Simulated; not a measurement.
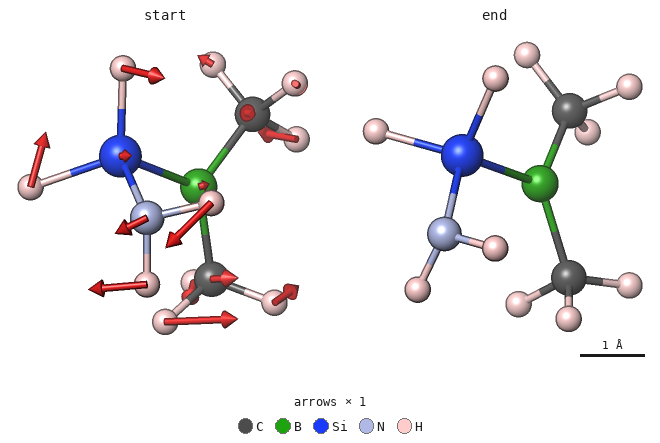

The structure of C2H10BNSi (coarse preliminary run) before (left) and after (right) a relaxation, at one scale. The red arrows give the displacements, at their true length.

Style: ball-and-stick. Shown from a free direction.

The start comes from a force field.

Level of theory: RKS PBE-D4/def2-SVP. Set-up: force threshold 0.03 eV/Å; at most 200 steps.

> Summarise the run.

The atom that moves furthest after the best rigid fit is an H atom (1.30 Å). By element the largest moves are H 1.30 Å, N 0.59 Å, C 0.52 Å, Si 0.21 Å, B 0.19 Å. Among the contacts that change: H–Si 1.414 → 1.514 Å, B–Si 1.965 → 2.042 Å, C–H 1.161 → 1.109 Å, H–N 1.072 → 1.025 Å. Among the angles between lasting bonds that change: B–Si–N 108.2° → 118.6°, Si–N–H 105.8° → 116.0°, B–C–H 106.1° → 115.3°. Among other motions, groups turn about B–Si by about 50°, B–C by about 30°, B–C by about 30°. The energy falls by 0.585 eV in 26 accepted moves (28 points after the start). Largest force component: 3.2 eV/Å at the start, 0.023 eV/Å at the end. The line search rejected the trial steps at points 6, 9 of the run, counted from 0.

Time and hardware: the run behind this (15 atoms in its input) took 45 s of wall time on 4 threads (processor not recorded). The program was a development build.
